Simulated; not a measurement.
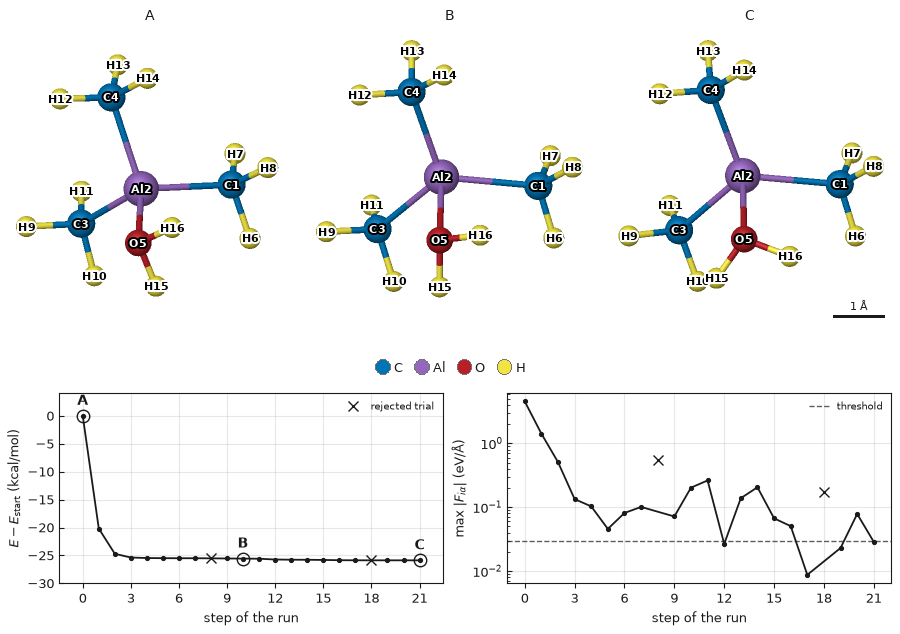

Frames of a relaxation of C$_{3}$H$_{11}$AlO (coarse preliminary run), marked on the history of the run. A ball-and-stick model, seen at a tilt.

The start comes from a force field.

Theory: RKS PBE-D4/def2-SVP.

The input:
```yaml
crystal:
  periodic: [false, false, false]
  atoms:
    - {symbol: C, position_ang: [-0.486900, 0.700700, -1.616900]}
    - {symbol: Al, position_ang: [-0.104400, 0.027400, 0.175700]}
    - {symbol: C, position_ang: [1.719800, 0.562300, 0.654000]}
    - {symbol: C, position_ang: [-0.160200, -1.943700, 0.146000]}
    - {symbol: O, position_ang: [-1.277300, 0.700300, 1.390700]}
    - {symbol: H, position_ang: [-0.459100, 1.867900, -1.615900]}
    - {symbol: H, position_ang: [0.206400, 0.335700, -2.366000]}
    - {symbol: H, position_ang: [-1.529500, 0.465300, -1.910500]}
    - {symbol: H, position_ang: [2.002100, 0.172900, 1.713100]}
    - {symbol: H, position_ang: [1.828600, 1.668700, 0.709100]}
    - {symbol: H, position_ang: [2.452400, 0.153800, -0.059700]}
    - {symbol: H, position_ang: [0.034400, -2.346200, 1.170600]}
    - {symbol: H, position_ang: [0.427400, -2.334300, -0.614600]}
    - {symbol: H, position_ang: [-1.294200, -2.238500, -0.104100]}
    - {symbol: H, position_ang: [-1.215900, 1.674300, 1.304100]}
    - {symbol: H, position_ang: [-2.166500, 0.510700, 1.068600]}
basis:
  gaussian: {orbitals: def2-SVP}
hamiltonian: {xc: pbe, dispersion: d4}
relax: {f_tol: 0.03, max_steps: 200}
```

Run as
```bash
dft run in.yaml --threads 4 --pin off --events-out ev --progress --plain --max-ram 11315MiB
```

Describe the path.

Answer. The atom that moves furthest after the best rigid fit is H16 (0.87 Å). Largest moves by element: H 0.87 Å, Al 0.36 Å, C 0.17 Å, O 0.15 Å. Among the contacts that change: Al2–O5 1.818 → 2.087 Å, C4–H14 1.198 → 1.111 Å, C4–H13 1.037 → 1.113 Å, C1–H6 1.168 → 1.113 Å. Bond angles that change, for instance: C1–Al2–O5 111.1° → 96.4°, C3–Al2–O5 109.7° → 96.2°, C3–Al2–C4 107.6° → 118.3°. Among other motions, groups turn about Al2–O5 by about 55°. After 19 accepted moves (21 points after the start) the energy has fallen by 25.9 kcal/mol. The largest force component goes from 4.5 to 0.029 eV/Å. The line search rejected the trial steps at points 8, 18 of the run, counted from 0. The forces were under the threshold at step 12 (counted from 0), but the run went on from there. The run took 32 s on 4 threads of Arm Neoverse V2 (shared host). From step 0 to 10: Al and H atoms move most (0.36 Å), energy −25.6 kcal/mol. From step 10 to 21: H16 moves most (0.62 Å), energy −0.31 kcal/mol.

```tsv
step	E − E(0), kcal/mol	largest force component, eV/Å	note
0	0.00	4.5367	
1	-20.18	1.4205	
2	-24.70	0.5093	
3	-25.37	0.1341	
4	-25.46	0.1032	
5	-25.49	0.0458	
6	-25.50	0.0814	
7	-25.50	0.1012	
8	-25.43	0.5429	rejected
9	-25.54	0.0717	
10	-25.57	0.2025	
11	-25.59	0.2629	
12	-25.73	0.0266	
13	-25.77	0.1387	
14	-25.78	0.2056	
15	-25.81	0.0671	
16	-25.85	0.0506	
17	-25.87	0.0088	
18	-25.87	0.1718	rejected
19	-25.88	0.0230	
20	-25.88	0.0786	
21	-25.88	0.0287
```
